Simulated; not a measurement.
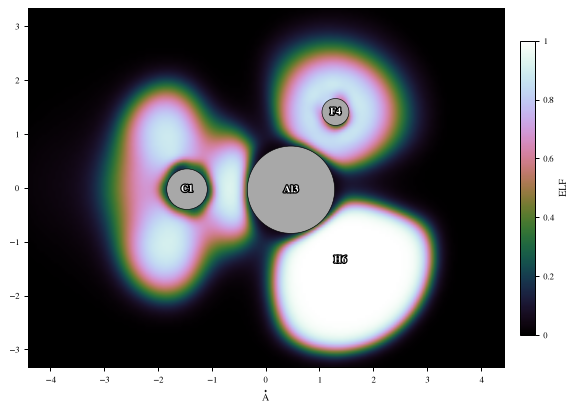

The picture shows: CH$_{3}$Al$_{2}$F. ELF on the plane of atoms C1, Al3 and H6. Grey discs cover the atomic cores.

Geometry: B3LYP/6-31G*.

Computed with an electronic-structure code, isolated molecule in a Gaussian basis; Kohn-Sham density functional theory, functional PBE0.

```yaml
atoms:
  - { symbol: C, position_ang: [0.2882, -0.5150, -0.8422] }
  - { symbol: Al, position_ang: [1.4422, -0.0037, -2.3958] }
  - { symbol: Al, position_ang: [-0.5642, 0.8287, 0.2511] }
  - { symbol: F, position_ang: [0.2925, 1.5358, 1.4936] }
  - { symbol: H, position_ang: [-0.5020, -1.1697, -1.2504] }
  - { symbol: H, position_ang: [-2.0207, 1.4129, 0.0108] }
  - { symbol: H, position_ang: [0.9449, -1.1315, -0.2028] }
```

Describe what can be read from this map.

Answer.
- The section cuts through C, Al, F and H sites.
- Al–F (1.67 Å): the ELF peaks at about 0.85 in the valence shell of F, 0.5 Å from its nucleus, and is about 0.35 at the midpoint.
- C–Al (1.93 Å): the ELF peaks at about 0.90 between the atoms (a polar covalent bond).
- Al–H (1.59 Å): the ELF climbs to about 1 towards the hydrogen.
- The ELF also peaks beside F4, away from the bonds: lone-pair regions.

Timing: the run behind this (7 atoms in its input) took 9.6 s of wall time on one thread of Arm Neoverse V1. Command: `dft run input.yaml --threads 1 --pin off --max-ram 2610MiB --events-out events.jsonl --progress --plain --runs-dir runs`. The host was shared, and the program was a development build.
